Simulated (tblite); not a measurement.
Geometry relaxation, with input and output: C$_{5}$H$_{9}$OPSi (part 1 of 2)

C$_{5}$H$_{9}$OPSi, computed with GFN2-xTB geometry optimisation, gas phase (tblite 0.8.0).

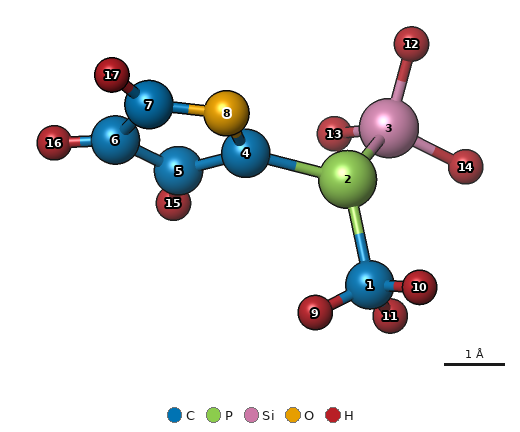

The input geometry (ball-and-stick view, seen at a tilt; atoms are numbered from 1 in the order of the input).

**Key numbers**

- outcome: converged
- total energy: −642.0475 eV
- hardware: 1 CPU thread, shared host
- wall time: 1.3 s
- peak memory: 0.18 GiB

**Input**
```
{"job": {"kind": "relax", "xc": "GFN2-xTB", "basis": "xTB"}, "charge": 0, "multiplicity": 1}
C     -1.678000     1.733800    -0.531000
P     -1.085600     0.299900     0.436000
Si    -2.157800    -1.558300     0.157700
C      0.728800     0.143800     0.429000
C      1.494900    -0.316300    -0.617200
C      2.798700    -0.269900    -0.190700
C      2.742300     0.214300     1.120000
O      1.499000     0.442900     1.457100
H     -0.777700     2.255000    -0.922100
H     -2.226700     2.397100     0.184800
H     -2.383300     1.456500    -1.344000
H     -2.162800    -2.274000     1.460400
H     -1.681700    -2.416000    -0.915400
H     -3.602000    -1.261500    -0.094800
H      1.178300    -0.633600    -1.602100
H      3.658500    -0.548800    -0.746500
H      3.648200     0.347200     1.708900
```

The first line tells a small driver script what to run in tblite; the rest is the geometry in Å.

Launched with:
```bash
OMP_NUM_THREADS=1 python <driver script> task.json out
```

**What the program printed**
```
step      E/eV     max force
  0    -640.92633    2.703
  1    -641.19672    2.204
  2    -641.33372    1.698
  3    -641.49594    1.220
  4    -641.55564    0.800
  5    -641.60243    0.530
  6    -641.62506    0.579
  7    -641.66648    0.537
  8    -641.69416    0.470
  9    -641.72351    0.427
 10    -641.74241    0.303
 11    -641.75390    0.262
 12    -641.76302    0.283
 13    -641.77203    0.269
 14    -641.78026    0.224
 15    -641.78912    0.230
 16    -641.79831    0.216
 17    -641.80657    0.242
 18    -641.81387    0.225
 19    -641.82107    0.221
 20    -641.82864    0.275
 21    -641.83724    0.301
 22    -641.84623    0.205
 23    -641.85401    0.294
 24    -641.86090    0.275
 25    -641.86703    0.200
 26    -641.87194    0.183
 27    -641.87626    0.177
 28    -641.88043    0.229
 29    -641.88440    0.208
 30    -641.88748    0.133
 31    -641.88931    0.120
 32    -641.89048    0.091
 33    -641.89145    0.087
 34    -641.89232    0.063
 35    -641.89305    0.076
 36    -641.89366    0.077
 37    -641.89424    0.067
 38    -641.89489    0.069
 39    -641.89568    0.081
 40    -641.89667    0.082
 41    -641.89782    0.093
 42    -641.89899    0.085
 43    -641.90002    0.078
 44    -641.90093    0.075
 45    -641.90192    0.071
 46    -641.90321    0.084
 47    -641.90473    0.091
 48    -641.90622    0.116
 49    -641.90773    0.131
 50    -641.90933    0.130
 51    -641.91132    0.155
 52    -641.91386    0.128
 53    -641.91708    0.150
 54    -641.92025    0.163
 55    -641.92422    0.172
 56    -641.92616    0.283
 57    -641.93169    0.190
 58    -641.93526    0.172
 59    -641.93868    0.301
 60    -641.94252    0.161
 61    -641.94499    0.101
 62    -641.94741    0.177
 63    -641.94927    0.090
 64    -641.95235    0.116
 65    -641.95424    0.101
 66    -641.95610    0.111
 67    -641.95768    0.109
 68    -641.96001    0.124
 69    -641.96276    0.101
 70    -641.96481    0.103
 71    -641.96628    0.122
 72    -641.96782    0.094
 73    -641.97063    0.115
 74    -641.97307    0.105
 75    -641.97610    0.105
 76    -641.97838    0.111
 77    -641.98039    0.119
 78    -641.98217    0.095
 79    -641.98379    0.089
 80    -641.98533    0.088
 81    -641.98672    0.136
 82    -641.98802    0.085
 83    -641.98902    0.065
 84    -641.98953    0.071
 85    -641.99009    0.062
 86    -641.99050    0.044
 87    -641.99090    0.046
 88    -641.99131    0.047
 89    -641.99178    0.044
 90    -641.99223    0.054
 91    -641.99255    0.043
 92    -641.99273    0.038
 93    -641.99282    0.024
 94    -641.99289    0.028
 95    -641.99295    0.018
 96    -641.99301    0.030
 97    -641.99308    0.031
 98    -641.99318    0.025
 99    -641.99329    0.025
100    -641.99337    0.028
101    -641.99346    0.027
102    -641.99358    0.027
103    -641.99378    0.037
104    -641.99406    0.054
105    -641.99436    0.054
106    -641.99466    0.050
107    -641.99498    0.055
108    -641.99543    0.057
109    -641.99610    0.061
110    -641.99700    0.114
111    -641.99724    0.134
112    -641.99880    0.097
113    -642.00001    0.121
114    -642.00135    0.191
115    -642.00279    0.115
116    -642.00430    0.120
117    -642.00593    0.255
118    -642.00871    0.146
119    -642.01169    0.129
120    -642.01492    0.451
121    -642.02061    0.097
122    -642.02362    0.129
123    -642.02336    0.251
124    -642.02766    0.079
125    -642.02858    0.065
126    -642.02969    0.106
127    -642.03021    0.072
128    -642.03076    0.042
129    -642.03131    0.035
130    -642.03189    0.051
131    -642.03224    0.044
132    -642.03264    0.037
133    -642.03295    0.038
134    -642.03333    0.042
135    -642.03382    0.037
136    -642.03433    0.051
137    -642.03471    0.057
138    -642.03500    0.069
139    -642.03531    0.049
140    -642.03562    0.060
141    -642.03598    0.041
142    -642.03641    0.041
143    -642.03682    0.038
144    -642.03714    0.038
145    -642.03735    0.030
146    -642.03748    0.026
147    -642.03762    0.036
148    -642.03778    0.026
149    -642.03796    0.024
150    -642.03806    0.027
151    -642.03821    0.028
152    -642.03849    0.036
153    -642.03880    0.044
154    -642.03899    0.036
155    -642.03909    0.031
156    -642.03919    0.029
157    -642.03932    0.036
158    -642.03948    0.036
159    -642.03967    0.025
160    -642.03981    0.024
161    -642.03995    0.026
162    -642.04011    0.026
163    -642.04026    0.029
164    -642.04045    0.029
165    -642.04070    0.038
166    -642.04103    0.049
167    -642.04144    0.049
168    -642.04189    0.056
169    -642.04231    0.049
170    -642.04259    0.031
171    -642.04271    0.021
172    -642.04277    0.022
173    -642.04282    0.020
174    -642.04288    0.021
175    -642.04296    0.019
176    -642.04303    0.016
177    -642.04308    0.014
178    -642.04311    0.013
179    -642.04315    0.017
180    -642.04320    0.016
181    -642.04327    0.023
182    -642.04335    0.026
183    -642.04343    0.023
184    -642.04353    0.027
185    -642.04365    0.029
186    -642.04383    0.033
187    -642.04406    0.050
188    -642.04440    0.060
189    -642.04489    0.062
190    -642.04552    0.050
191    -642.04610    0.038
192    -642.04577    0.120
193    -642.04659    0.050
194    -642.04672    0.040
195    -642.04694    0.038
196    -642.04704    0.035
197    -642.04720    0.024
198    -642.04735    0.020
199    -642.04740    0.014
200    -642.04744    0.010
201    -642.04747    0.010
```

**Trajectory as extended XYZ (Å, eV, eV/Å), 13 of the 202 frames kept, from step=0 to step=201**
```
17
Properties=species:S:1:pos:R:3:forces:R:3 step=0 energy=-640.92633
C    -1.6780    1.7338   -0.5310   -0.0610   0.7330  -0.6540
P    -1.0856    0.2999    0.4360    0.2060   0.4000   2.5830
Si   -2.1578   -1.5583    0.1577   -0.8370  -0.7000  -0.1290
C     0.7288    0.1438    0.4290   -1.2180  -0.3510  -1.8550
C     1.4949   -0.3163   -0.6172   -0.7630  -0.1760  -0.9750
C     2.7987   -0.2699   -0.1907    0.7280   0.4410   1.4590
C     2.7423    0.2143    1.1200    1.8360  -0.8690  -1.7840
O     1.4990    0.4429    1.4571   -0.3970   0.6030   1.4020
H    -0.7777    2.2550   -0.9221   -0.7280  -0.1330   0.0530
H    -2.2267    2.3971    0.1848    0.5010  -0.4320  -0.6100
H    -2.3833    1.4565   -1.3440    0.6070   0.1340   0.4110
H    -2.1628   -2.2740    1.4604    0.2360   0.2380  -0.3500
H    -1.6817   -2.4160   -0.9154    0.0620  -0.2530  -0.1540
H    -3.6020   -1.2615   -0.0948    0.5640   0.1150  -0.0150
H     1.1783   -0.6336   -1.6021   -0.1810   0.1040   0.3440
H     3.6585   -0.5488   -0.7465    0.3820  -0.0600  -0.0710
H     3.6482    0.3472    1.7089   -0.9380   0.2040   0.3440
17
Properties=species:S:1:pos:R:3:forces:R:3 step=17 energy=-641.80657
C    -1.6053    1.6564   -0.4659   -0.0380  -0.0750   0.0220
P    -1.0973    0.4136    0.8272   -0.0090   0.0210   0.0280
Si   -2.1010   -1.4857    0.1838   -0.0490  -0.0850  -0.0020
C     0.6250    0.1268    0.3586    0.1260  -0.0080   0.1420
C     1.3968   -0.3172   -0.6850    0.0130  -0.0100   0.0810
C     2.7362   -0.2735   -0.2265   -0.0620   0.0090  -0.0800
C     2.6849    0.1886    1.0530    0.0340   0.0170  -0.0510
O     1.4222    0.4353    1.4103    0.1360  -0.0850  -0.0200
H    -0.7231    2.1353   -0.8825   -0.0110  -0.0570  -0.0700
H    -2.2063    2.4166    0.0275   -0.0570   0.0320   0.0180
H    -2.2043    1.1912   -1.2406    0.0400   0.0360  -0.1670
H    -2.0485   -2.3076    1.4070   -0.0590   0.0780  -0.2210
H    -1.5592   -2.2682   -0.9447   -0.0080   0.1670   0.1260
H    -3.4797   -1.0939   -0.1671    0.1590  -0.0920   0.0750
H     1.0814   -0.6403   -1.6582   -0.1160   0.0440   0.0820
H     3.6145   -0.5486   -0.7791   -0.0780   0.0140   0.0300
H     3.4567    0.3833    1.7722   -0.0200  -0.0060   0.0070
17
Properties=species:S:1:pos:R:3:forces:R:3 step=34 energy=-641.89232
C    -1.5675    1.5854   -0.5071   -0.0020  -0.0160  -0.0050
P    -1.1261    0.4843    0.9378    0.0450   0.0420   0.0130
Si   -2.0553   -1.4248    0.2127   -0.0220  -0.0410   0.0090
C     0.6020    0.1423    0.5215    0.0370  -0.0110   0.0080
C     1.2767   -0.2842   -0.5927    0.0200   0.0120   0.0000
C     2.6487   -0.2686   -0.2525   -0.0260   0.0170  -0.0010
C     2.7089    0.1583    1.0397   -0.0190   0.0160  -0.0030
O     1.4817    0.4076    1.5124    0.0080  -0.0040  -0.0190
H    -0.6730    2.0563   -0.9056    0.0500  -0.0030   0.0300
H    -2.2348    2.3641   -0.1449   -0.0450   0.0120   0.0100
H    -2.0695    1.0342   -1.2965    0.0030  -0.0010  -0.0610
H    -2.0498   -2.4020    1.2997    0.0360   0.0310  -0.0050
H    -1.3780   -1.9851   -0.9605   -0.0230  -0.0230  -0.0110
H    -3.4314   -1.0854   -0.1593    0.0040  -0.0190   0.0030
H     0.8493   -0.5723   -1.5328    0.0010   0.0310   0.0180
H     3.4755   -0.5307   -0.8833   -0.0550  -0.0090   0.0250
H     3.5353    0.3326    1.7015   -0.0110  -0.0340  -0.0130
17
Properties=species:S:1:pos:R:3:forces:R:3 step=50 energy=-641.90933
C    -1.5337    1.5911   -0.5442   -0.0180  -0.0150   0.0050
P    -1.1532    0.5049    0.9296   -0.0100   0.1240  -0.0380
Si   -2.0333   -1.4380    0.2248   -0.0380  -0.0240   0.0700
C     0.5831    0.1835    0.5495    0.0090  -0.0650   0.0300
C     1.2319   -0.2220   -0.5852   -0.0240  -0.0070  -0.0030
C     2.6044   -0.2713   -0.2591   -0.0310   0.0420  -0.0230
C     2.6894    0.1092    1.0460   -0.0150   0.0230  -0.0040
O     1.4755    0.3854    1.5413   -0.0030  -0.0330  -0.0100
H    -0.6327    2.1381   -0.8130   -0.0100   0.0450   0.0190
H    -2.3026    2.3071   -0.2523    0.0090  -0.0940  -0.0630
H    -1.8744    1.0201   -1.4067   -0.0040   0.0440   0.0620
H    -1.8978   -2.3707    1.3467   -0.0140   0.0210  -0.0860
H    -1.4211   -2.0101   -0.9820    0.0010   0.0280   0.0450
H    -3.4418   -1.1595   -0.0773    0.0470  -0.0220   0.0340
H     0.7626   -0.4443   -1.5211    0.0720  -0.0350  -0.0790
H     3.4096   -0.5484   -0.9088    0.0080   0.0060   0.0200
H     3.5271    0.2370    1.7018    0.0210  -0.0370   0.0220
17
Properties=species:S:1:pos:R:3:forces:R:3 step=67 energy=-641.95768
C    -1.4998    1.6340   -0.6336   -0.0060  -0.0800   0.0430
P    -1.1787    0.6003    0.8800    0.0200   0.0430  -0.0090
Si   -2.0295   -1.4095    0.3470   -0.0010  -0.0280  -0.0300
C     0.5391    0.1842    0.5009    0.0160   0.0020   0.0250
C     1.2140   -0.1293   -0.6497    0.0300   0.0130   0.0470
C     2.5694   -0.2704   -0.2776    0.0140   0.0080  -0.0270
C     2.6223   -0.0467    1.0645   -0.0460   0.0260  -0.0010
O     1.3996    0.2301    1.5398    0.0020   0.0030   0.0130
H    -0.7945    2.4605   -0.6056    0.0360   0.1020  -0.0160
H    -2.5070    2.0401   -0.5947   -0.0490  -0.0730   0.0240
H    -1.3587    1.0831   -1.5590   -0.0320  -0.0720  -0.0090
H    -1.6197   -2.3100    1.4271   -0.0390   0.0390  -0.0160
H    -1.4923   -1.9376   -0.9123   -0.0460   0.0070  -0.0340
H    -3.4893   -1.3238    0.2559    0.0630   0.0340   0.0080
H     0.7982   -0.2572   -1.6304    0.0320   0.0530   0.0490
H     3.3874   -0.4884   -0.9321    0.0460  -0.0600   0.0090
H     3.4325   -0.0474    1.7699   -0.0400  -0.0160  -0.0750
17
Properties=species:S:1:pos:R:3:forces:R:3 step=84 energy=-641.98953
C    -1.5612    1.5704   -0.6442    0.0100   0.0030  -0.0040
P    -1.1168    0.6364    0.8948    0.0050   0.0050  -0.0130
Si   -2.0372   -1.3419    0.3601   -0.0160  -0.0040   0.0120
C     0.5969    0.2263    0.4911    0.0000  -0.0080   0.0030
C     1.2834   -0.0803   -0.6548   -0.0090   0.0290   0.0000
C     2.6246   -0.2897   -0.2655   -0.0160   0.0200  -0.0070
C     2.6587   -0.0985    1.0817   -0.0060  -0.0110  -0.0080
O     1.4407    0.2109    1.5457    0.0050   0.0110  -0.0100
H    -1.0339    2.5234   -0.6448   -0.0170   0.0060   0.0060
H    -2.6325    1.7595   -0.6244    0.0130   0.0130  -0.0160
H    -1.3044    1.0184   -1.5448   -0.0090  -0.0130  -0.0040
H    -1.6447   -2.2923    1.3984   -0.0190  -0.0060  -0.0100
H    -1.5816   -1.8251   -0.9469    0.0000  -0.0360  -0.0250
H    -3.4929   -1.1736    0.3082    0.0620   0.0140   0.0320
H     0.8927   -0.1429   -1.6500   -0.0270  -0.0020   0.0030
H     3.4426   -0.5459   -0.9081    0.0100   0.0060   0.0270
H     3.4586   -0.1432    1.7933    0.0150  -0.0270   0.0130
```

Hardware: one thread of Arm Neoverse V2. The machine was shared with other jobs.
